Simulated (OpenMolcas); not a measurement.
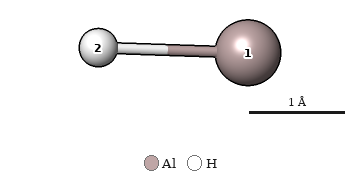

The structure (ball-and-stick view, seen at a tilt; atoms are numbered from 1 in the order of the input). Sticks mark near contacts.

**Run report: AlH (charge +1), single-point calculation (part 1 of 2)**

The run: single-point calculation of AlH, charge +1, multiplicity 2. Method and program: HF/pcseg-0, ROHF (OpenMolcas 26.06).

The geometry is that of the parent species in another charge or spin state. The geometry comes from this level: GFN2-xTB.

**Input**
```
&gateway
 baslib
 $CurrDir
 coord
 geom.xyz
 basis
 pcseg-0
 group
 NoSym

&seward

&scf
 uhf
 charge
 1
 spin
 2
 prorbitals
 1 1

&rasscf
 fileorb
 $Project.UnaOrb
 spin
 2
 nactel
 1 0 0
 inactive
 6
 ras2
 1
 outorbitals
 Canonical
 orblisting
 Nothing
```

**File geom.xyz**
```
2

Al     0.000000     0.000000     0.000000
H      0.000000     0.000000     1.613470
```

Hardware: 1 thread of Arm Neoverse V1, 24 GiB of memory available, shared host.

Run as:
```bash
export MOLCAS_MEM=1860
pymolcas step1.inp > step1.log
```

**The program's output**
```
--- Start Module: gateway ---

                                              &GATEWAY

                       available to each process: 1.9 GB of memory, 1 thread

 Basis Set     1 Label: AL.PCSEG-0
 Basis set is read from library:.
 basistype.tbl is not found

 Basis Set     2 Label: H.PCSEG-0
 Basis set is read from library:.
 basistype.tbl is not found

++    Symmetry information:
      ---------------------

                    Character Table for C1

                             E
                    a        1  x, y, xy, Rz, z, xz, Ry, yz, Rx, I
--

++    Basis set information:
      ----------------------

      Basis set label: AL.PCSEG-0.........

      Electronic valence basis set:
      ------------------
      Associated Effective Charge  13.000000 au
      Associated Actual Charge     13.000000 au
      Nuclear Model: Point charge

      Shell  nPrim  nBasis  Cartesian Spherical Contaminant
         s       9       4        X
         p       6       3        X

      Basis set label: H.PCSEG-0.........

      Electronic valence basis set:
      ------------------
      Associated Effective Charge   1.000000 au
      Associated Actual Charge      1.000000 au
      Nuclear Model: Point charge

      Shell  nPrim  nBasis  Cartesian Spherical Contaminant
         s       3       2        X
--

++    Molecular structure info:
      -------------------------

                    ************************************************
                    **** Cartesian Coordinates / bohr, angstrom ****
                    ************************************************

     Center  Label                x              y              z                     x              y              z
        1      AL1              0.000000       0.000000       0.000000              0.000000       0.000000       0.000000
        2      H2               0.000000       0.000000       3.049016              0.000000       0.000000       1.613470
--

            Nuclear Potential Energy              4.26367006 au

--- Stop Module: gateway /rc=_RC_ALL_IS_WELL_ ---

--- Start Module: seward ---

                                              &SEWARD

                       available to each process: 1.9 GB of memory, 1 thread

               SEWARD will generate:
                  Multipole Moment integrals up to order  2
                  Kinetic Energy integrals
                  Nuclear Attraction integrals (point charge)
                  One-Electron Hamiltonian integrals
                  Velocity integrals
                  Orbital angular momentum around (  0.0000   0.0000   0.1098 )
                  Velocity quadrupole around (  0.0000   0.0000   0.1098 )
                  Two-Electron Repulsion integrals

                   Integrals are discarded if absolute value <: 1.00E-14
                   Integral cutoff threshold is set to       <: 1.00E-16

            Nuclear Potential Energy              4.26367006 au

      Basis set specifications :
      Symmetry species         a
      Basis functions           15

--- Stop Module: seward /rc=_RC_ALL_IS_WELL_ ---

--- Start Module: scf ---

                                                &SCF

                       available to each process: 1.9 GB of memory, 1 thread

++    Input section:
      --------------

      Header of the integral files:

      Cartesian coordinates in angstrom:
      -----------------------------------------------------
      No.  Label        X            Y            Z
      -----------------------------------------------------
       1   AL1        0.00000000   0.00000000   0.00000000
       2   H2         0.00000000   0.00000000   1.61347000
      -----------------------------------------------------
      Nuclear repulsion energy =    4.26367006
--

++    Orbital specifications:
      -----------------------

      Symmetry species               1
                                     a
      Frozen orbitals                0
      Start temperature = 0.500
      End temperature   = 0.010
      Temperature Factor= 0.460
      Deleted orbitals               0
      Total number of orbitals      15
      Number of basis functions     15
--

      Molecular charge                           1.000

++    Optimization specifications:
      ----------------------------

      SCF Algorithm: Conventional USCF
      D(i)-D(i-1) density differences are used
      Number of density matrices in core                 5
      Maximum number of NDDO SCF iterations            400
      Maximum number of HF SCF iterations              400
      Threshold for SCF energy change             1.00E-09
      Threshold for density matrix                1.00E-04
      Threshold for Fock matrix                   1.50E-04
      Threshold for linear dependence             1.00E-09
      Threshold at which DIIS is turned on        1.50E-01
      Maximum depth in the DIIS procedure                5
      Maximum depth in the BFGS Hessian update          30
      Threshold at which QNR/C2DIIS is turned on  7.50E-02
      Threshold for Norm(delta) (QNR/C2DIIS)      1.00E-03
      All orbitals punched on: UHFORB
--

      Input vectors read from INPORB
      Orbital file label: *Guess orbitals

++ Convergence information
                               UHF SCF        iterations: Energy and convergence statistics

Iter     Tot. SCF        One-elec.       Two-elec.     Energy      Max Dij or  Max Fij      DNorm      TNorm      AccCon     Time
         Energy          Energy          Energy        Change      Delta Norm                                                in Sec.
   1  -240.917258642  -338.781526873    93.600598168   0.00E+00    7.21E-02*   5.46E-01*    5.21E+00   4.67E+01   None         0.
   2  -241.172754818  -339.705769189    94.269344308  -2.55E-01*   2.16E-02*   3.28E-02*    2.01E+00   4.69E+01   EDIIS        0.
   3  -241.568724031  -340.166802637    94.334408542  -3.96E-01*   8.09E-02*   3.15E-02*    1.67E+00   4.69E+01   EDIIS        0.
   4  -241.808507374  -340.807926384    94.735748947  -2.40E-01*   7.36E-02*   2.21E-02*    9.64E-01   4.70E+01   EDIIS        0.
   5  -241.877111021  -340.980177204    94.839396120  -6.86E-02*   3.85E-02*   1.10E-02*    3.61E-01   4.70E+01   EDIIS        0.
   6  -241.878541147  -341.009876256    94.867665046  -1.43E-03*   1.52E-02*   5.74E-03*    1.87E-01   4.71E+01   EDIIS        0.

       Fermi aufbau procedure completed!
      nOcc(alpha)=    7
      nOcc(beta) =    6

   7  -241.878769461  -341.016354533    94.873915009  -2.28E-04*   2.77E-03*   5.31E-03*    7.61E-02   4.71E+01   c2DIIS       0.
   8  -241.878835460  -341.020765028    94.878259504  -6.60E-05*   2.23E-03*   3.81E-04*    1.04E-02   4.71E+01   QNRc2DIIS    0.
   9  -241.878836829  -341.020664002    94.878157109  -1.37E-06*   6.23E-03*   2.72E-04*    4.71E-03   4.71E+01   QNRc2DIIS    0.
  10  -241.878838511  -341.021355470    94.878846896  -1.68E-06*   1.12E-03*   7.93E-05     1.10E-02   4.71E+01   QNRc2DIIS    0.
  11  -241.878838592  -341.021996762    94.879488106  -8.17E-08*   4.67E-05    7.47E-06     2.33E-03   4.71E+01   QNRc2DIIS    0.
  12  -241.878838593  -341.021979934    94.879471277  -3.47E-10    1.04E-05    1.30E-06     1.10E-04   4.71E+01   QNRc2DIIS    0.

       Convergence after  12 Iterations
--

 *****************************************************************************************************************************
 *                                             SCF/KS-DFT Program, Final results                                             *
 *                                                       Final Results                                                       *
 *****************************************************************************************************************************

::    Total SCF energy                               -241.8788385928
      One-electron energy                            -341.0219799336
      Two-electron energy                              94.8794712775
      Nuclear repulsion energy                          4.2636700633
      Kinetic energy (interpolated)                   242.3726051661
      Virial theorem                                    0.9979627789
      Total spin, S(S+1)                                0.7790360413
      Total spin, S                                     0.5144141370
      Max non-diagonal density matrix element           0.0000076535
      Max non-diagonal Fock matrix element              0.0000008744

      All orbitals with orbital energies smaller than  E(LUMO)+0.5 are printed

++    Molecular orbitals:
      -------------------

      Title: UHF orbitals (alpha)

      Molecular orbitals for symmetry species 1: a

          Orbital            1         2         3         4         5         6         7         8         9        10
          Energy          -58.7684   -5.1578   -3.5542   -3.5482   -3.5482   -0.8093   -0.6142   -0.2108   -0.2108   -0.0624
          Occ. No.          1.0000    1.0000    1.0000    1.0000    1.0000    1.0000    1.0000    0.0000    0.0000    0.0000

          Orbital           11
          Energy            0.0099
          Occ. No.          0.0000

--

      All orbitals with orbital energies smaller than  E(LUMO)+0.5 are printed

++    Molecular orbitals:
      -------------------

      Title: UHF orbitals (beta)

      Molecular orbitals for symmetry species 1: a

          Orbital            1         2         3         4         5         6         7         8         9        10
          Energy          -58.7625   -5.1479   -3.5445   -3.5445   -3.5403   -0.7230   -0.2490   -0.1850   -0.1850   -0.0028
          Occ. No.          1.0000    1.0000    1.0000    1.0000    1.0000    1.0000    0.0000    0.0000    0.0000    0.0000

          Orbital           11
          Energy            0.0292
          Occ. No.          0.0000

--

++    Molecular charges:
      ------------------

      Mulliken charges per centre and basis function type
      ---------------------------------------------------

                            AL1                     H2
                     alpha        beta       alpha        beta
      1s           2.8370      2.5466      0.7680      0.3413
      2px          1.0000      1.0000      0.0000      0.0000
      2pz          1.3950      1.1120      0.0000      0.0000
      2py          1.0000      1.0000      0.0000      0.0000
      Total        6.2320      5.6587      0.7680      0.3413
      Total             11.8906                  1.1094

      Charge            1.1094                 -0.1094

      Total electronic charge=   13.000000

      Total            charge=    1.000000
--

++    Molecular orbitals:
      -------------------

      Title: Natural orbitals

      Molecular orbitals for symmetry species 1: a
```

Time and hardware: the OpenMolcas run behind this (2 atoms in its input) took 2.4 s on one thread of Arm Neoverse V1. The machine was shared with other jobs, which can slow a run.
